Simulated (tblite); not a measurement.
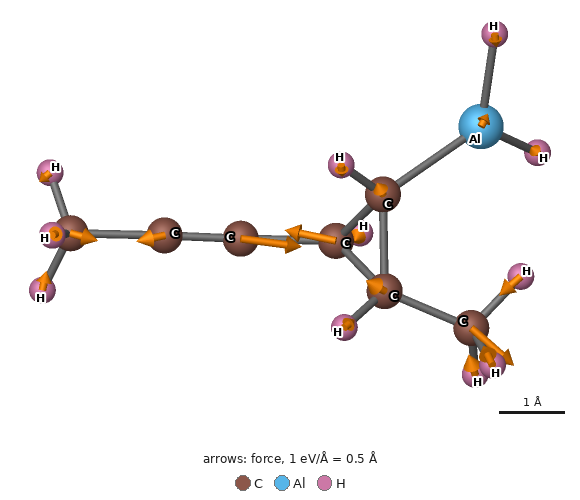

Starting geometry of C$_{7}$H$_{11}$Al with the computed forces as orange arrows. The picture is a ball-and-stick view, seen face on.

Theory: GFN2-xTB geometry optimisation, gas phase in tblite 0.8.0. 

Q: Is this structure relaxed? If not, where do the atoms go?

A: It isn't relaxed: the largest force vector, on a C atom, is 1.96 eV/Å. The final displacements have little in common with the starting forces (cosine between the two patterns 0.18). An H atom moves most after the best rigid fit: 1.01 Å. Largest moves by element: H 1.01 Å, C 0.21 Å, Al 0.02 Å. Some distances before and after: C–C 1.492 → 1.426 Å, Al–H 1.594 → 1.547 Å, C–H 1.127 → 1.090 Å, C–C 1.477 → 1.447 Å. Among the angles between lasting bonds that change: Al–C–H 117.4° → 127.8°, C–Al–H 117.3° → 125.2°, C–C–H 121.5° → 115.7°. Among other motions, torsion angles change about Al–C by about 35°, C–C by about 25°. After 118 geometry steps the energy has fallen by 0.401 eV.

Run time: the GFN2-xTB geometry optimisation behind this (19 atoms in its input) needed 0.98 s of wall time on one thread of Arm Neoverse V1, with a peak memory of 0.18 GiB. The host was shared with other jobs.
